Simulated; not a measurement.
# GeNH3: single-point calculation

- system: GeNH3
- method: PBE/def2-TZVP, RKS

The geometry was optimised with r2SCAN/def2-SVP.

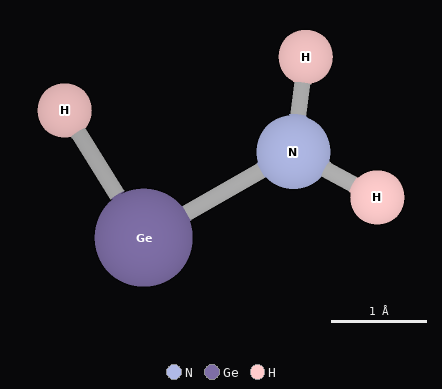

*The structure (ball-and-stick view, seen on its broad side). Sticks mark near contacts.*

Input:
```yaml
crystal:
  periodic: [false, false, false]
  atoms:
    - {symbol: N, position_ang: [-0.564201, 0.266669, -0.625096]}
    - {symbol: Ge, position_ang: [0.316914, -0.365328, 0.832981]}
    - {symbol: H, position_ang: [-0.658233, 1.241117, -0.899123]}
    - {symbol: H, position_ang: [-1.034065, -0.355614, -1.277410]}
    - {symbol: H, position_ang: [0.738684, 1.106056, 1.299148]}
basis:
  gaussian:
    orbitals: def2-TZVP
magnetization:
  spin_polarized: false
  initial_magnetization: 0
hamiltonian:
  xc: pbe
```

Launch command:
```bash
dft run input.yaml --threads 1 --pin off --max-ram 3480MiB --events-out events.jsonl --progress --plain --runs-dir runs
```

Output:
```
Functional definition: PBE
  name "PBE"
  parameter kappa = 0.804
  parameter beta = 0.06672455060314922
  exchange = pbe_x(kappa = kappa, mu = beta*pi^2/3)
  correlation = pbe_c(beta = beta)
645 factors; their error is unknown
mean field evaluation 1: about -58036.5257 eV, gradient 7.5e1 eV
mean field evaluation 2: about -57973.7118 eV, gradient 1.5e2 eV
mean field evaluation 4: about -58046.7838 eV, gradient 8.8e0 eV
mean field evaluation 8: about -58047.1074 eV, gradient 1.7e-1 eV
mean field evaluation 16: about -58047.0910 eV, gradient 9.9e-5 eV
mean field -58047.09097336 eV, -2133.1912475396 hartree, gradient 1.4e-5 eV, S^2 0.000000; 0 other end points of the search recorded, 0 dependent functions left out
reference -58047.09100102 eV, -2133.1912485562 hartree; 21, 21 occupied and 76, 76 virtual orbitals, 645 factors
Total energy: -58047.09100102 eV, -2133.1912485562 hartree
```

Key numbers:

- outcome: converged
- total energy: −2133.191249 hartree
- basis functions: 97
- SCF solution under orbital rotations: stable
- hardware: 1 thread of Arm Neoverse V2, 24 GiB of memory available, shared host
- wall time: 1.1 s
- peak memory: 0.097 GiB
